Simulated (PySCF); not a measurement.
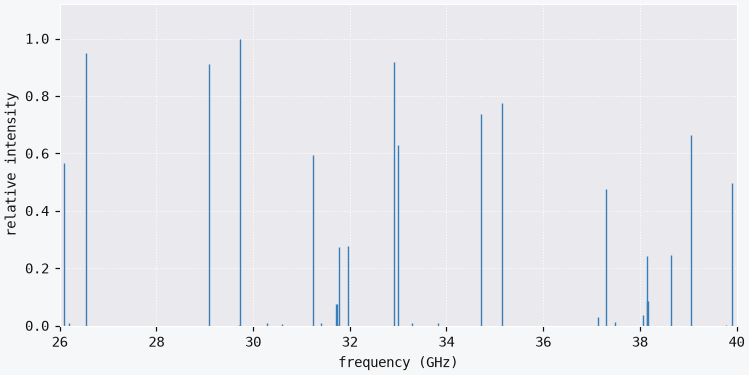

C₅H₁₀ (3-methyl-1-butene), SMILES C=CC(C)C. Simulated rotational absorption lines between 26 and 40 GHz at 2 K: rigid rotor with the equilibrium constants and dipole of one optimised conformer (PBE0-D3(BJ)/def2-SVP, PySCF 2.14.0), commonest isotopes; no centrifugal distortion, hyperfine structure, internal rotation or nuclear-spin weights; lines within 1 MHz of each other are summed.

What are the rotational constants, and what kind of rotor is it?

Answer. Rotational constants A, B, C = 7.546, 3.550, 2.746 GHz; Ray's κ = −0.66, an asymmetric top on the prolate side.

Which dipole components drive the lines?

Answer.
|μa|, |μb|, |μc| = 0.34, 0.00, 0.03 D; a-type lines carry 100 % of the intensity in this range.

Known limits of this run: coarse grid, loose stop and no frequency check, small forces are noise and the end may be a saddle.

Cost: the PBE0-D3(BJ)/def2-SVP geometry optimisation behind this (15 atoms in its input) took 36 s of wall time on one thread of Arm Neoverse V1, with a peak memory of 0.5 GiB. The host was shared, so the time is rough.
